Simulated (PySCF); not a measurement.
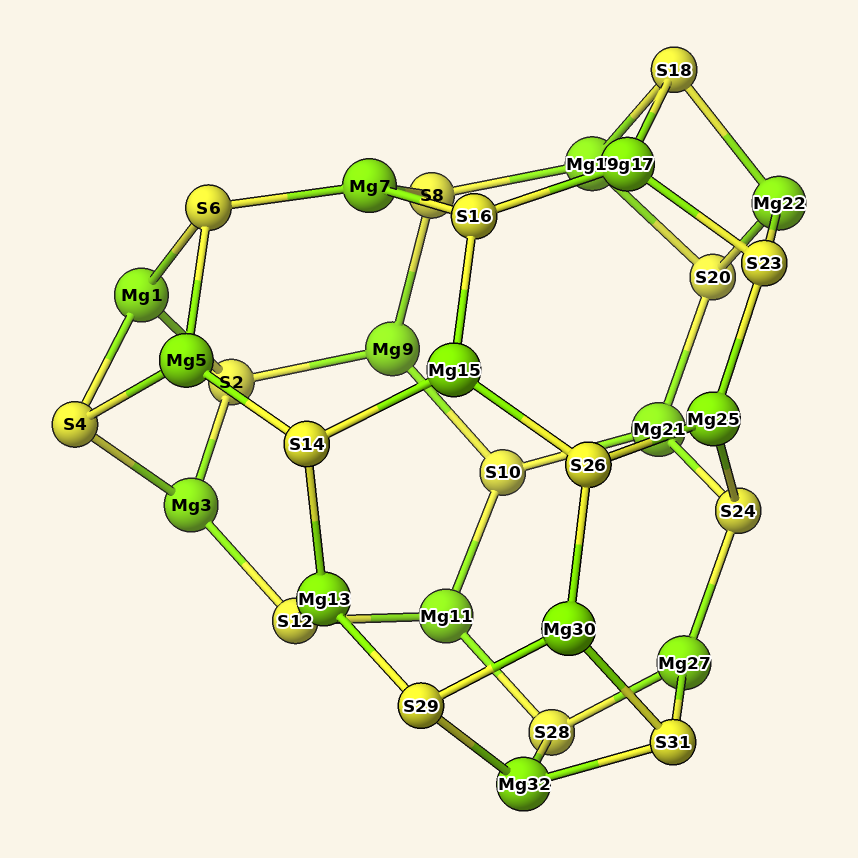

Computed geometry: GFN1-xTB optimisation. No frequency run is at hand to confirm it as a minimum. Properties computed with delta-SCF UKS SCAN, pcX-2 on the ionised atom, pcseg-1 elsewhere, spin-free X2C (atomic blocks) (PySCF 2.14.0).

Give the core-electron binding energies (to vacuum; p and d levels without spin–orbit splitting) of S8 1s, S8 2p, S23 1s, S23 2p.

| atom | level | binding energy (eV) |
| --- | --- | --- |
| S8 | 1s | 2475.0 |
| S8 | 2p | 167.8 |
| S23 | 1s | 2474.9 |
| S23 | 2p | 167.6 |

The geometry is semi-empirical. Around Mg such bond lengths and angles can be off by a tenth of an ångström or more and by several degrees, and values that hang on the shape move with them.

The PySCF run behind this (32 atoms in its input) took 3.9 min of wall time on 2 threads of Arm Neoverse V2, with a peak memory of 1.4 GiB. The host was shared with other jobs, which can slow a run.
